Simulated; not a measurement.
# The band structure of 1T-MnSeTe monolayer by spin

1T-MnSeTe monolayer, a = 3.546 Å in the plane. Computed with LDA+U (a plane-wave cutoff of 420 eV and 18 × 18 × 1 k-points). The cell of 3 atoms carries a moment of 3.15 μB. Zero is the Fermi level, the same for both spins.

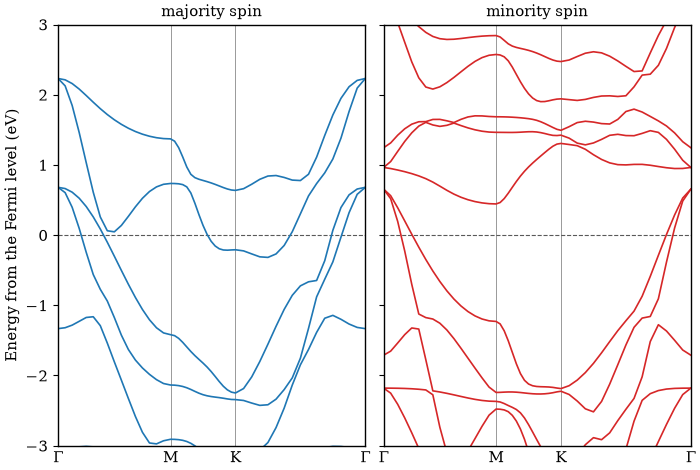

Three majority bands cross the Fermi level. Two minority bands cross the Fermi level. The bands are those of this one magnetic state; whether another order of the moments lies lower isn't tested here. Spin–orbit coupling is left out.

Measured cost: 49 s on 4 threads of Arm Neoverse V1, shared host (SCF, bands and DOS, LDA+U, spin-polarised, MnTeSe, 3 atoms, k-mesh 18×18×1, cutoff 420 eV).
